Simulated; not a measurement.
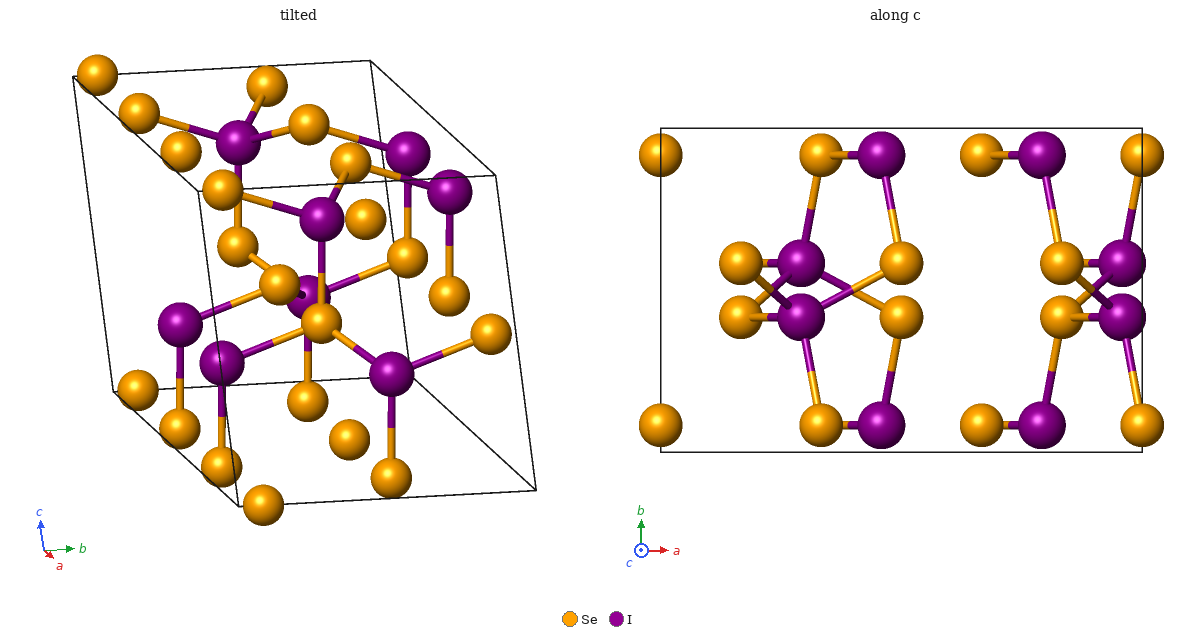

The figure gives a ball-and-stick picture of the atoms, viewed slightly off an axis and along the c axis. The frame is the conventional unit cell; atoms at its boundary are shown with their periodic copies. Cell: a = 13.66 Å, b = 7.87 Å, c = 8.56 Å, α = 90.00°, β = 121.10°, γ = 90.00°.

What is drawn is a generated cell, made by putting these elements into a known structure type (the compound may or may not exist in this form); it hasn't been relaxed. It was run through an electronic-structure code as a DFT input.

### Explain the picture.

The material is Se3I2. Space group Cc (No. 9), lattice base-centred monoclinic. Content of the cell: 12 Se, 8 I (Z = 4). Each I atom has four Se in a tetrahedral arrangement at about 2.7 Å around it. Se takes three kinds of site: 4a with three I in a trigonal pyramidal arrangement at about 2.7 Å; 4a with two I in a bent arrangement at about 2.8 Å; 4a with three I in a trigonal pyramidal arrangement at about 2.7 Å. The bonds build a three-dimensional framework.

Calculation details: unnamed code, DFT, PAW plane waves, PBE, spin-orbit; plane waves to 420 eV, k-points about 0.32 Å⁻¹ apart, Fermi-Dirac smearing of 0.1 eV, no moments seeded, so the run stays non-magnetic, spinor wavefunctions.

### What is the band gap, if any?

A metal: bands cross the Fermi level.

### List the Bader charges.

Se -0.26 to -0.21 e; I +0.35 e.

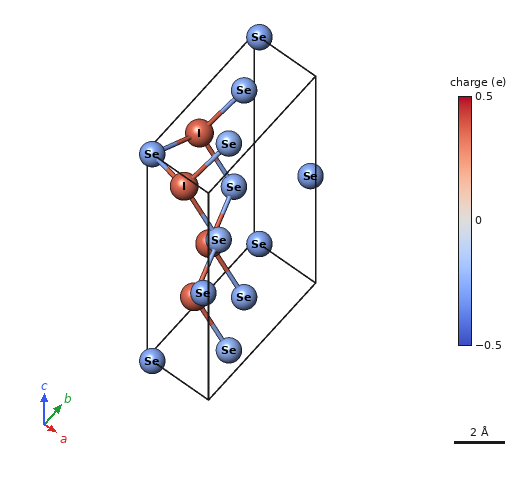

The atoms coloured by those charges. The run's cell of 10 atoms is drawn, so axes and origin can differ from the first picture.

### Can this geometry be taken as optimised?

No. The largest force is 0.86 eV/Å, on I. The pressure is 3.8 GPa, so the cell would expand.

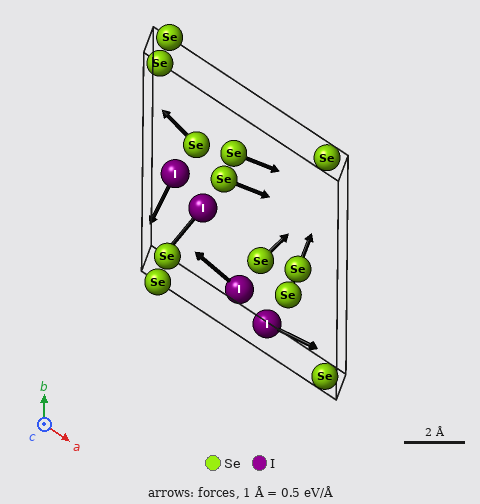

The forces as arrows. The run's cell of 10 atoms is drawn, so axes and origin can differ from the first picture.

The run behind this (10 atoms in its input) needed 17 min (wall time) on 4 threads (processor not recorded). The program was a development build.
